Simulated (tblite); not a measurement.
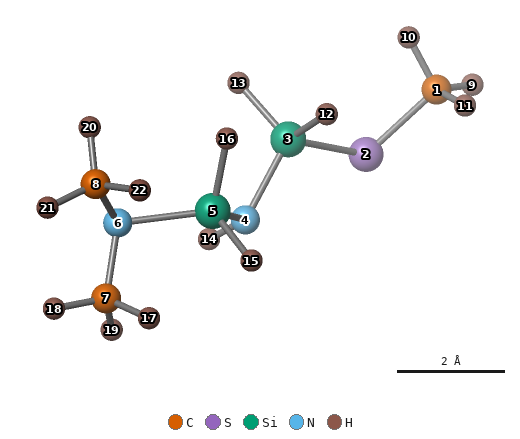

Figure 1. The starting structure (ball-and-stick view, seen at a tilt; atoms are numbered from 1 in the order of the input). Bond lengths as drawn: C–H 1.10 to 1.12 Å, C–N 1.45 to 1.46 Å, C–S 1.83 Å, H–N 1.03 Å, H–Si 1.45 to 1.48 Å, N–Si 1.77 to 1.80 Å and S–Si 2.14 Å.

**Run report: C₃H₁₄N₂SSi₂, geometry relaxation (part 1 of 3)**

The run: geometry relaxation of C₃H₁₄N₂SSi₂, SMILES CS[SiH2]N[SiH2]N(C)C. Method and program: GFN2-xTB geometry optimisation, gas phase (tblite 0.8.0).

It belongs to a series of runs on one base structure; here: constitutional isomer.

**Log**
```
step      E/eV     max force
  0    -711.82004    1.328
  1    -711.99366    0.920
  2    -712.13276    0.771
  3    -712.19353    0.764
  4    -712.30490    0.512
  5    -712.34764    0.515
  6    -712.40532    0.648
  7    -712.45484    0.559
  8    -712.50366    0.506
  9    -712.54293    0.414
 10    -712.58030    0.383
 11    -712.61142    0.436
 12    -712.63801    0.334
 13    -712.65874    0.253
 14    -712.67378    0.280
 15    -712.68726    0.285
 16    -712.69782    0.233
 17    -712.70543    0.246
 18    -712.71134    0.165
 19    -712.71747    0.197
 20    -712.72269    0.152
 21    -712.72752    0.206
 22    -712.73229    0.186
 23    -712.73770    0.213
 24    -712.74393    0.223
 25    -712.75026    0.197
 26    -712.75668    0.204
 27    -712.76393    0.252
 28    -712.77221    0.288
 29    -712.78182    0.276
 30    -712.79287    0.240
 31    -712.80460    0.336
 32    -712.81681    0.374
 33    -712.82904    0.266
 34    -712.84034    0.263
 35    -712.85050    0.262
 36    -712.85352    0.402
 37    -712.86728    0.274
 38    -712.87424    0.217
 39    -712.88135    0.155
 40    -712.88716    0.185
 41    -712.89462    0.183
 42    -712.90194    0.157
 43    -712.90809    0.239
 44    -712.91435    0.255
 45    -712.91921    0.177
 46    -712.92410    0.126
 47    -712.92621    0.121
 48    -712.93045    0.131
 49    -712.93271    0.115
 50    -712.93464    0.101
 51    -712.93614    0.092
 52    -712.93825    0.101
 53    -712.94089    0.136
 54    -712.94385    0.162
 55    -712.94585    0.240
 56    -712.94933    0.135
 57    -712.95227    0.080
 58    -712.95457    0.076
 59    -712.95576    0.068
 60    -712.95645    0.053
 61    -712.95702    0.046
 62    -712.95757    0.048
 63    -712.95818    0.046
 64    -712.95871    0.039
 65    -712.95922    0.051
 66    -712.95982    0.063
 67    -712.96061    0.069
 68    -712.96149    0.065
 69    -712.96247    0.079
 70    -712.96362    0.080
 71    -712.96494    0.068
 72    -712.96621    0.059
 73    -712.96740    0.071
 74    -712.96885    0.087
 75    -712.97108    0.100
 76    -712.97394    0.096
 77    -712.97589    0.161
 78    -712.97803    0.136
 79    -712.98013    0.107
 80    -712.98207    0.096
 81    -712.98419    0.095
 82    -712.98597    0.072
 83    -712.98719    0.073
 84    -712.98823    0.067
 85    -712.98988    0.079
 86    -712.99236    0.098
 87    -712.99555    0.106
 88    -712.99791    0.104
 89    -712.99911    0.101
 90    -713.00041    0.090
 91    -713.00193    0.083
 92    -713.00424    0.088
 93    -713.00671    0.085
 94    -713.00863    0.076
 95    -713.01029    0.086
 96    -713.01202    0.086
 97    -713.01380    0.104
 98    -713.01554    0.099
 99    -713.01729    0.084
100    -713.01923    0.094
101    -713.02147    0.108
102    -713.02393    0.120
103    -713.02636    0.130
104    -713.02877    0.114
105    -713.03097    0.083
106    -713.03306    0.094
107    -713.03479    0.090
108    -713.03661    0.088
109    -713.03824    0.095
110    -713.03975    0.111
111    -713.04102    0.087
112    -713.04239    0.075
113    -713.04384    0.080
114    -713.04524    0.088
115    -713.04662    0.068
116    -713.04750    0.048
117    -713.04800    0.045
118    -713.04837    0.045
119    -713.04870    0.040
120    -713.04901    0.041
121    -713.04932    0.040
122    -713.04963    0.034
123    -713.04991    0.032
124    -713.05024    0.034
125    -713.05058    0.037
126    -713.05088    0.033
127    -713.05111    0.031
128    -713.05130    0.040
129    -713.05153    0.041
130    -713.05184    0.038
131    -713.05216    0.031
132    -713.05241    0.028
133    -713.05260    0.030
134    -713.05279    0.039
135    -713.05306    0.039
136    -713.05341    0.041
137    -713.05380    0.040
138    -713.05417    0.049
139    -713.05455    0.052
140    -713.05498    0.048
141    -713.05548    0.052
142    -713.05598    0.049
143    -713.05642    0.061
144    -713.05679    0.059
145    -713.05711    0.044
146    -713.05740    0.040
147    -713.05766    0.040
148    -713.05792    0.049
149    -713.05822    0.047
150    -713.05862    0.048
151    -713.05897    0.042
152    -713.05937    0.046
153    -713.05988    0.050
154    -713.06043    0.049
155    -713.06104    0.059
156    -713.06158    0.062
157    -713.06206    0.073
158    -713.06265    0.069
159    -713.06334    0.057
160    -713.06424    0.069
161    -713.06510    0.082
162    -713.06628    0.076
163    -713.06689    0.114
164    -713.06745    0.094
165    -713.06656    0.118
166    -713.06815    0.031
167    -713.06844    0.048
168    -713.06882    0.059
169    -713.06923    0.046
170    -713.06950    0.043
171    -713.06989    0.045
172    -713.07038    0.043
173    -713.07104    0.049
174    -713.07159    0.082
175    -713.07204    0.165
176    -713.07357    0.073
177    -713.07567    0.083
178    -713.07806    0.156
179    -713.07977    0.130
180    -713.08154    0.113
181    -713.08371    0.103
182    -713.08491    0.083
183    -713.08609    0.256
184    -713.08881    0.089
185    -713.08947    0.152
186    -713.09079    0.081
187    -713.09191    0.056
188    -713.09321    0.068
189    -713.09426    0.090
190    -713.09400    0.131
191    -713.09632    0.090
192    -713.09727    0.078
193    -713.09918    0.068
194    -713.09979    0.077
195    -713.10070    0.070
196    -713.10171    0.070
197    -713.10220    0.058
198    -713.10267    0.049
199    -713.10298    0.048
200    -713.10319    0.038
201    -713.10339    0.032
202    -713.10369    0.027
203    -713.10382    0.039
204    -713.10402    0.040
205    -713.10425    0.039
206    -713.10453    0.037
207    -713.10480    0.046
208    -713.10509    0.056
209    -713.10543    0.044
210    -713.10588    0.047
211    -713.10639    0.063
212    -713.10691    0.070
213    -713.10742    0.049
214    -713.10787    0.069
215    -713.10852    0.050
216    -713.10918    0.041
217    -713.10981    0.034
218    -713.11015    0.037
219    -713.11055    0.049
220    -713.11074    0.040
221    -713.11108    0.026
222    -713.11135    0.029
223    -713.11160    0.024
224    -713.11172    0.021
225    -713.11182    0.024
226    -713.11193    0.022
227    -713.11207    0.019
228    -713.11223    0.021
229    -713.11237    0.021
230    -713.11246    0.020
231    -713.11253    0.021
232    -713.11259    0.015
233    -713.11265    0.014
234    -713.11270    0.015
235    -713.11273    0.015
236    -713.11276    0.013
237    -713.11280    0.012
238    -713.11285    0.015
239    -713.11290    0.014
240    -713.11294    0.011
241    -713.11297    0.013
242    -713.11299    0.011
243    -713.11302    0.010
```

**Trajectory as extended XYZ (Å, eV, eV/Å), 22 of the 244 frames kept, from step=0 to step=243**
```
22
Properties=species:S:1:pos:R:3:forces:R:3 step=0 energy=-711.82004
C     4.9591   -0.2542    0.2566    0.1990   0.7370  -0.6170
S     3.6262   -1.3832   -0.2765    0.0570  -0.6120  -0.0130
Si    1.8679   -0.1805   -0.4747   -0.6250  -0.0340   0.7170
N     0.3834   -1.0607   -0.0603    0.0160   0.9560  -0.7340
Si   -0.8589    0.1074    0.4320    0.5510  -0.3830  -1.1460
N    -2.3211    0.0250   -0.6103    0.6470  -0.0400   0.8780
C    -3.2023   -0.9494    0.0075   -0.3280  -0.2020   0.9690
C    -2.9394    1.3446   -0.5080    0.0350   0.2260   0.7220
H     5.9554   -0.7429    0.1452   -1.0300   0.1580   0.2480
H     4.9288    0.5980   -0.4633    0.1050  -0.4450   0.7890
H     4.7538    0.0644    1.2891    0.2800  -0.0870  -0.5360
H     1.9829    0.9189    0.5083    0.1440  -0.4040  -0.1420
H     1.8089    0.4564   -1.7806    0.0890  -0.0720  -0.2310
H     0.0806   -1.7555   -0.7624    0.3330   0.5810   0.7310
H    -1.1714   -0.0959    1.8537    0.1290  -0.0970  -0.0630
H    -0.3552    1.4969    0.3145   -0.1590  -0.3590  -0.0470
H    -3.1210   -0.8314    1.1208   -0.7220  -0.2960  -0.6160
H    -4.2608   -0.7799   -0.2774    0.6490  -0.2530  -0.0460
H    -2.8976   -1.9828   -0.2039   -0.0920   0.3940  -0.2260
H    -2.4352    2.0277   -1.2093   -0.4640  -0.2600   0.2670
H    -4.0401    1.3081   -0.6372    0.7310   0.0150  -0.3430
H    -2.7543    1.6885    0.5336   -0.5440   0.4770  -0.5630
22
Properties=species:S:1:pos:R:3:forces:R:3 step=12 energy=-712.63801
C     4.8715   -0.2586    0.2148   -0.0590  -0.0880  -0.0830
S     3.6065   -1.4722   -0.2627   -0.2550  -0.1190  -0.0880
Si    1.9633   -0.1179   -0.4991    0.1310  -0.0360  -0.1350
N     0.4307   -0.8366   -0.2442   -0.0190  -0.0120  -0.0630
Si   -0.7965    0.1634    0.4523   -0.0910  -0.0910   0.3080
N    -2.3599    0.1015   -0.2572   -0.0940  -0.0240  -0.1640
C    -3.2586   -0.9741    0.0820   -0.0220  -0.1180   0.1040
C    -3.0010    1.3847   -0.4392   -0.0630   0.1060   0.0800
H     5.8009   -0.8037    0.1233    0.1990   0.1190   0.1560
H     4.8640    0.5906   -0.4575   -0.0100  -0.0050  -0.1040
H     4.6898    0.0753    1.2305    0.0900  -0.0650   0.0390
H     2.1750    0.8296    0.5902    0.0150   0.0880  -0.1430
H     2.0200    0.4233   -1.8690    0.1290   0.0700   0.2060
H     0.2484   -1.7589   -0.6057   -0.0570   0.1330   0.1240
H    -0.9376   -0.2111    1.8776    0.1980   0.1000  -0.0720
H    -0.3322    1.5363    0.2276   -0.0700  -0.1370   0.1060
H    -3.4645   -1.0503    1.1552   -0.0330   0.1480   0.0960
H    -4.2146   -0.8597   -0.4294    0.0530   0.0360  -0.0930
H    -2.8226   -1.9211   -0.2175    0.1280  -0.1230  -0.1130
H    -2.4245    1.9662   -1.1543   -0.0760   0.0260  -0.0980
H    -4.0161    1.2437   -0.8054    0.0240   0.0310  -0.1290
H    -3.0525    1.9689    0.4852   -0.1180  -0.0400   0.0670
22
Properties=species:S:1:pos:R:3:forces:R:3 step=23 energy=-712.73770
C     4.8578   -0.3159    0.1888   -0.0090  -0.0120   0.0050
S     3.5843   -1.5358   -0.2671   -0.1170   0.0390  -0.0010
Si    1.9972   -0.1098   -0.5173   -0.1080   0.0650   0.0450
N     0.4198   -0.7569   -0.3055    0.0120   0.0650   0.0660
Si   -0.8016    0.1727    0.5137   -0.0450   0.0330  -0.2060
N    -2.3717    0.1191   -0.2040   -0.0550   0.0020   0.0360
C    -3.2614   -0.9834    0.0813    0.0320  -0.0740  -0.0120
C    -3.0492    1.3807   -0.4366    0.0140   0.0270  -0.0450
H     5.8238   -0.8081    0.1444   -0.0490  -0.0280  -0.0170
H     4.8259    0.5167   -0.5072    0.0580  -0.0410  -0.0010
H     4.6617    0.0322    1.1988    0.0420   0.0030  -0.0190
H     2.2334    0.9005    0.5150    0.0020  -0.0710  -0.0150
H     2.1623    0.5029   -1.8381   -0.0030  -0.0450  -0.0350
H     0.2451   -1.7284   -0.5022    0.0620   0.0540  -0.0110
H    -0.7901   -0.2069    1.9293   -0.0500  -0.0420   0.0840
H    -0.3712    1.5472    0.3149    0.0290   0.1090   0.0410
H    -3.5508   -1.0443    1.1374   -0.0160   0.0720   0.0050
H    -4.1747   -0.9080   -0.5137    0.0790   0.0480  -0.0140
H    -2.7691   -1.9150   -0.1858    0.0820  -0.0890   0.0300
H    -2.4558    1.9841   -1.1179    0.0900   0.0490  -0.0220
H    -4.0187    1.2092   -0.9043    0.0160  -0.0790   0.0060
H    -3.2074    1.9667    0.4736   -0.0650  -0.0850   0.0780
22
Properties=species:S:1:pos:R:3:forces:R:3 step=35 energy=-712.85050
C     4.8278   -0.4652    0.1291   -0.0780  -0.0890  -0.0060
S     3.3830   -1.5353   -0.2123    0.2470   0.0690   0.0530
Si    2.0052    0.0651   -0.5447    0.0670  -0.0660  -0.0110
N     0.4224   -0.5336   -0.3115   -0.1110  -0.0590   0.0750
Si   -0.7966    0.3124    0.5798   -0.1620   0.0520   0.1550
N    -2.3146    0.1285   -0.2235   -0.1400   0.1000   0.1120
C    -3.1572   -1.0056    0.0636    0.0240  -0.1060   0.0050
C    -3.1271    1.3000   -0.4482    0.0040   0.2000  -0.0280
H     5.7176   -1.0885    0.1118   -0.0910   0.0320  -0.0270
H     4.8855    0.3088   -0.6334    0.0640  -0.1070   0.0820
H     4.7011   -0.0219    1.1145    0.0520  -0.0120  -0.0980
H     2.2981    1.0580    0.4781    0.0380   0.1120  -0.0080
H     2.2595    0.5541   -1.9016   -0.0840   0.0570   0.0280
H     0.2898   -1.5295   -0.3834    0.0380   0.0220  -0.1170
H    -0.8019   -0.1918    1.9713   -0.0460   0.0570  -0.1170
H    -0.4440    1.7336    0.5807   -0.0180  -0.1270  -0.0920
H    -3.6606   -0.9040    1.0374   -0.0170  -0.0460  -0.1380
H    -3.9167   -1.0810   -0.7233    0.0530  -0.1150   0.1460
H    -2.5651   -1.9165    0.0726    0.0190  -0.0340   0.0200
H    -2.5013    2.0757   -0.8755   -0.0060   0.1520   0.0090
H    -3.9288    1.0708   -1.1601    0.1230   0.0010   0.0900
H    -3.5867    1.6852    0.4761    0.0260  -0.0950  -0.1320
22
Properties=species:S:1:pos:R:3:forces:R:3 step=46 energy=-712.92410
C     4.8435   -0.5615    0.0961    0.0840   0.0120   0.0070
S     3.3204   -1.5107   -0.1759    0.0180  -0.0340  -0.0090
Si    2.0053    0.1451   -0.5204    0.0150  -0.0170   0.0080
N     0.4247   -0.4412   -0.2307    0.0070  -0.0100   0.0080
Si   -0.8353    0.3716    0.6419    0.0590  -0.0350   0.0230
N    -2.3349    0.1658   -0.1802   -0.0150   0.0290   0.1010
C    -3.1000   -1.0332    0.0656   -0.0050  -0.0450   0.0080
C    -3.1799    1.3015   -0.4555   -0.0370   0.0420   0.0260
H     5.6715   -1.2604    0.1047    0.0140  -0.0560  -0.0100
H     4.9740    0.1558   -0.7067    0.0170   0.0110  -0.0150
H     4.7836   -0.0539    1.0535   -0.0040   0.0290  -0.0040
H     2.3701    1.1895    0.4255   -0.0190   0.0260   0.0660
H     2.2140    0.6089   -1.8930   -0.0220   0.0070  -0.0330
H     0.2956   -1.4174   -0.4466   -0.1080   0.0400   0.0220
H    -0.8749   -0.1663    2.0161    0.0060   0.0850  -0.0670
H    -0.4825    1.7872    0.6076   -0.0300  -0.0400  -0.0060
H    -3.7508   -0.9279    0.9450    0.0070   0.0050  -0.0470
H    -3.7317   -1.2747   -0.7958    0.0660   0.0660   0.0130
H    -2.4194   -1.8617    0.2430   -0.0190  -0.0380  -0.0190
H    -2.5662    2.1699   -0.6850   -0.0250  -0.0650  -0.0330
H    -3.8188    1.0762   -1.3153    0.0050   0.0560   0.0650
H    -3.8186    1.5567    0.4037   -0.0140  -0.0690  -0.1040
22
Properties=species:S:1:pos:R:3:forces:R:3 step=58 energy=-712.95457
C     4.8940   -0.6370    0.0553    0.0020  -0.0010  -0.0170
S     3.3058   -1.4949   -0.1744    0.0230  -0.0650   0.0110
Si    2.0101    0.1828   -0.4987   -0.0350   0.0440   0.0370
N     0.4113   -0.3480   -0.1911   -0.0140  -0.0740   0.0060
Si   -0.8443    0.4545    0.7009   -0.0140   0.0120  -0.0590
N    -2.3605    0.2002   -0.0651    0.0030  -0.0010   0.0140
C    -3.0593   -1.0542    0.0643    0.0250   0.0050  -0.0050
C    -3.2376    1.2771   -0.4475    0.0230  -0.0080  -0.0040
H     5.6629   -1.4002    0.1049   -0.0080  -0.0150   0.0090
H     5.0833    0.0216   -0.7849   -0.0150   0.0170  -0.0330
H     4.8714   -0.0723    0.9817   -0.0120   0.0100   0.0010
H     2.3759    1.2251    0.4487    0.0290   0.0180   0.0530
H     2.1950    0.6384   -1.8772    0.0120   0.0060  -0.0340
H     0.2166   -1.3017   -0.4530   -0.0010   0.0110  -0.0110
H    -0.8496   -0.0677    2.0729    0.0140   0.0230   0.0560
H    -0.5332    1.8757    0.6281   -0.0210   0.0120   0.0000
H    -3.8436   -0.9967    0.8294   -0.0300   0.0090  -0.0170
H    -3.5285   -1.3210   -0.8882    0.0000  -0.0160   0.0220
H    -2.3684   -1.8441    0.3496    0.0190   0.0330  -0.0420
H    -2.6642    2.1943   -0.5462   -0.0360  -0.0120  -0.0180
H    -3.7173    1.0506   -1.4053    0.0330   0.0020   0.0020
H    -4.0304    1.4368    0.2934    0.0020  -0.0090   0.0320
```

Run time: the GFN2-xTB geometry optimisation behind this (22 atoms in its input) took 9.1 s of wall time on one thread of Intel Xeon at 2.5 GHz, with a peak memory of 0.19 GiB. The host was shared with other jobs.
